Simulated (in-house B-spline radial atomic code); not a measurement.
# Pt: a fraction of an electron removed from 4d, part 2 of 2

Aim: the energy of Pt as a fraction of an electron is removed from 4d, to see how far it bends away from a straight line.

Calculated with an in-house B-spline radial atomic code; non-relativistic ωB97X, spin-polarised. Aim: the energy of Pt as a fraction of an electron is removed from 4d, to see how far it bends away from a straight line. Earlier steps stand in the parts before.

**9. 0.87 electron removed from 4d**

Input settings:

```ini
Z = 78
electrons = 77.13
configuration = [Kr] 4d9.13 4f14 5s2 5p6 5d9 6s1
hamiltonian = nr
method = wb97x
spin_polarised = True
```

From the record:

```text
{
  "status": "converged",
  "scf [iteration, energy, orbital gradient]": [
    [1, -17323.2380135, 1.02],
    [2, -17324.1380408, 0.271],
    [3, -17325.0931379, 0.0431],
    [4, -17325.1094248, 0.02],
    [5, -17325.1103883, 0.00536],
    [6, -17325.1105783, 0.00192],
    [7, -17325.1106338, 0.000361],
    [8, -17325.1106368, 0.000151],
    [9, -17325.1106373, 1.64e-05],
    [10, -17325.1106373, 1.68e-06],
    [11, -17325.1106373, 2.48e-07]
  ],
  "energy [hartree]": {"total": -17325.1106373, "kinetic": 17321.1799531, "nuclear": -41214.1097198, "coulomb": 6901.94831529, "exact_exchange": -62.377624896, "xc": -271.751560969},
  "orbitals [hartree, bohr; first row names the columns]": [
    ["name", "occ", "eps", "<r>"],
    ["1s up", 1.0, -2619.5254, 0.019411],
    ["1s down", 1.0, -2619.524, 0.019411],
    ["2s up", 1.0, -437.69206, 0.081799],
    ["2s down", 1.0, -437.65536, 0.081798],
    ["2p up", 3.0, -420.48895, 0.069152],
    ["2p down", 3.0, -420.45909, 0.069149],
    ["3s up", 1.0, -103.0722, 0.20664],
    ["3s down", 1.0, -103.05457, 0.20661],
    ["3p up", 3.0, -94.993066, 0.19698],
    ["3p down", 3.0, -94.974982, 0.19696],
    ["3d up", 5.0, -79.982448, 0.17217],
    ["3d down", 5.0, -79.952457, 0.17218],
    ["4s up", 1.0, -22.456873, 0.45477],
    ["4s down", 1.0, -22.388354, 0.45492],
    ["4p up", 3.0, -18.979626, 0.45918],
    ["4p down", 3.0, -18.905099, 0.45936],
    ["4d up", 5.0, -12.607642, 0.46769],
    ["4d down", 4.13, -12.450113, 0.46816],
    ["4f up", 7.0, -4.0773022, 0.49399],
    ["4f down", 7.0, -4.0209062, 0.49435],
    ["5s up", 1.0, -3.6902421, 1.0406],
    ["5s down", 1.0, -3.6486689, 1.0412],
    ["5p up", 3.0, -2.5732989, 1.1326],
    ["5p down", 3.0, -2.5274306, 1.1317],
    ["5d up", 5.0, -0.81852746, 1.5061],
    ["5d down", 4.0, -0.71770915, 1.5296],
    ["6s up", 1.0, -0.4996963, 2.9643]
  ],
  "sum_r [bohr^k]": {"-1": 528.386, "1": 44.2774, "2": 54.55722},
  "energy_minus_base [hartree]": 10.5402285
}
```

Wall time 1.6 s (1 thread, shared host).

**10. 0.94 electron removed from 4d**

Input settings:

```ini
Z = 78
electrons = 77.06
configuration = [Kr] 4d9.06 4f14 5s2 5p6 5d9 6s1
hamiltonian = nr
method = wb97x
spin_polarised = True
```

From the record:

```text
{
  "status": "converged",
  "scf [iteration, energy, orbital gradient]": [
    [1, -17322.292005, 1.02],
    [2, -17323.1380261, 0.278],
    [3, -17324.2205447, 0.0421],
    [4, -17324.2360025, 0.0198],
    [5, -17324.2369419, 0.00524],
    [6, -17324.2371115, 0.00185],
    [7, -17324.237163, 0.000328],
    [8, -17324.2371655, 0.000133],
    [9, -17324.2371659, 1.63e-05],
    [10, -17324.2371659, 1.46e-06],
    [11, -17324.2371659, 2.23e-07]
  ],
  "energy [hartree]": {"total": -17324.2371659, "kinetic": 17320.3155391, "nuclear": -41207.5275623, "coulomb": 6896.98354064, "exact_exchange": -62.3346480095, "xc": -271.674035333},
  "orbitals [hartree, bohr; first row names the columns]": [
    ["name", "occ", "eps", "<r>"],
    ["1s up", 1.0, -2619.6107, 0.019411],
    ["1s down", 1.0, -2619.6093, 0.019411],
    ["2s up", 1.0, -437.77751, 0.081799],
    ["2s down", 1.0, -437.73812, 0.081797],
    ["2p up", 3.0, -420.57491, 0.069151],
    ["2p down", 3.0, -420.54286, 0.069149],
    ["3s up", 1.0, -103.1492, 0.20664],
    ["3s down", 1.0, -103.13027, 0.20661],
    ["3p up", 3.0, -95.070483, 0.19698],
    ["3p down", 3.0, -95.051055, 0.19695],
    ["3d up", 5.0, -80.061577, 0.17216],
    ["3d down", 5.0, -80.02936, 0.17217],
    ["4s up", 1.0, -22.52626, 0.45466],
    ["4s down", 1.0, -22.452416, 0.45482],
    ["4p up", 3.0, -19.048726, 0.45904],
    ["4p down", 3.0, -18.968381, 0.45924],
    ["4d up", 5.0, -12.676262, 0.46747],
    ["4d down", 4.06, -12.506288, 0.46798],
    ["4f up", 7.0, -4.1439219, 0.49332],
    ["4f down", 7.0, -4.0832626, 0.49374],
    ["5s up", 1.0, -3.732197, 1.0393],
    ["5s down", 1.0, -3.6898113, 1.0399],
    ["5p up", 3.0, -2.6132102, 1.1306],
    ["5p down", 3.0, -2.5666947, 1.1298],
    ["5d up", 5.0, -0.85258594, 1.4979],
    ["5d down", 4.0, -0.75118898, 1.5205],
    ["6s up", 1.0, -0.52230158, 2.9371]
  ],
  "sum_r [bohr^k]": {"-1": 528.3016, "1": 44.11445, "2": 53.98658},
  "energy_minus_base [hartree]": 11.4137
}
```

It took 1.6 s on 1 thread, shared host.

**11. 1 electron removed from 4d**

Input settings:

```ini
Z = 78
electrons = 77.0
configuration = [Kr] 4d9 4f14 5s2 5p6 5d9 6s1
hamiltonian = nr
method = wb97x
spin_polarised = True
```

From the record:

```text
{
  "status": "converged",
  "scf [iteration, energy, orbital gradient]": [
    [1, -17321.4645277, 1.02],
    [2, -17322.2661748, 0.287],
    [3, -17323.469617, 0.0412],
    [4, -17323.484216, 0.0196],
    [5, -17323.4851345, 0.00511],
    [6, -17323.485285, 0.00178],
    [7, -17323.4853326, 0.000296],
    [8, -17323.4853347, 0.000116],
    [9, -17323.485335, 1.6e-05],
    [10, -17323.485335, 1.28e-06],
    [11, -17323.485335, 2.01e-07]
  ],
  "energy [hartree]": {"total": -17323.485335, "kinetic": 17319.5712948, "nuclear": -41201.8542428, "coulomb": 6892.70310554, "exact_exchange": -62.2981634145, "xc": -271.607329211},
  "orbitals [hartree, bohr; first row names the columns]": [
    ["name", "occ", "eps", "<r>"],
    ["1s up", 1.0, -2619.6843, 0.019411],
    ["1s down", 1.0, -2619.6828, 0.019411],
    ["2s up", 1.0, -437.85116, 0.081798],
    ["2s down", 1.0, -437.80946, 0.081797],
    ["2p up", 3.0, -420.649, 0.069151],
    ["2p down", 3.0, -420.61507, 0.069149],
    ["3s up", 1.0, -103.21561, 0.20664],
    ["3s down", 1.0, -103.19556, 0.20661],
    ["3p up", 3.0, -95.137241, 0.19698],
    ["3p down", 3.0, -95.116658, 0.19695],
    ["3d up", 5.0, -80.129804, 0.17216],
    ["3d down", 5.0, -80.095676, 0.17217],
    ["4s up", 1.0, -22.586099, 0.45457],
    ["4s down", 1.0, -22.507684, 0.45474],
    ["4p up", 3.0, -19.108319, 0.45893],
    ["4p down", 3.0, -19.022981, 0.45914],
    ["4d up", 5.0, -12.735447, 0.46729],
    ["4d down", 4.0, -12.554796, 0.46782],
    ["4f up", 7.0, -4.2014073, 0.49275],
    ["4f down", 7.0, -4.1370841, 0.49322],
    ["5s up", 1.0, -3.7684784, 1.0382],
    ["5s down", 1.0, -3.7253935, 1.0389],
    ["5p up", 3.0, -2.6477355, 1.1289],
    ["5p down", 3.0, -2.6006612, 1.1283],
    ["5d up", 5.0, -0.88209295, 1.491],
    ["5d down", 4.0, -0.78019568, 1.5129],
    ["6s up", 1.0, -0.54187966, 2.9146]
  ],
  "sum_r [bohr^k]": {"-1": 528.2289, "1": 43.97705, "2": 53.51275},
  "energy_minus_base [hartree]": 12.1655308
}
```

It took 1.6 s on 1 thread, shared host.

**12. Energy against the fraction**

What follows sums up all 2 parts.

| fraction | energy change (eV) | less the straight line (eV) | level 4d down (eV) | sum of <r²> (bohr²) |
| --- | --- | --- | --- | --- |
| 0 | 0.0000 | 0.0000 | -320.94 | 64.020 |
| 0.21 | 67.8238 | -1.6948 | -325.03 | 61.202 |
| 0.34 | 110.2467 | -2.3072 | -327.64 | 59.667 |
| 0.45 | 146.4102 | -2.5582 | -329.89 | 58.470 |
| 0.5 | 162.9303 | -2.5902 | -330.92 | 57.952 |
| 0.6 | 196.1265 | -2.4981 | -333.01 | 56.964 |
| 0.67 | 219.4888 | -2.3087 | -334.49 | 56.306 |
| 0.87 | 286.8142 | -1.1914 | -338.78 | 54.557 |
| 0.94 | 310.5826 | -0.5959 | -340.31 | 53.987 |
| 1 | 331.0410 | 0.0000 | -341.63 | 53.513 |

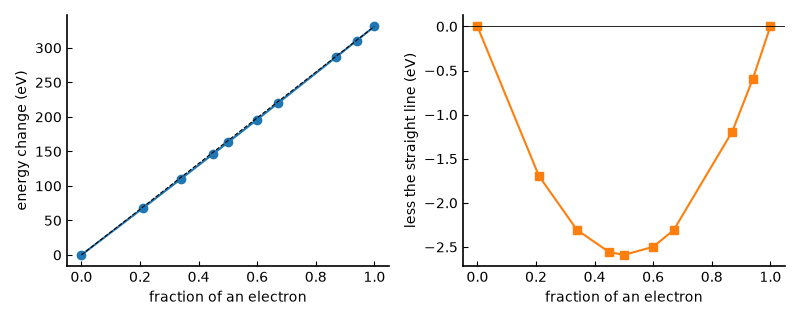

Energy against the fraction, with the straight line between the ends (left), and the difference from it (right).

**Reading.** From fraction 0 to 1 the energy changes by 331.041 eV. It sags under the straight line by up to 2.59 eV (at 0.5). Slater's transition state, the slope from the orbital energy at fraction 0.5 (Janak's theorem), gives 330.920 eV for the whole step. Here exact exchange is taken at spherical fractional occupations, which leaves self-interaction in open p, d and f shells; that spoils the energies somewhat, at whole numbers too.
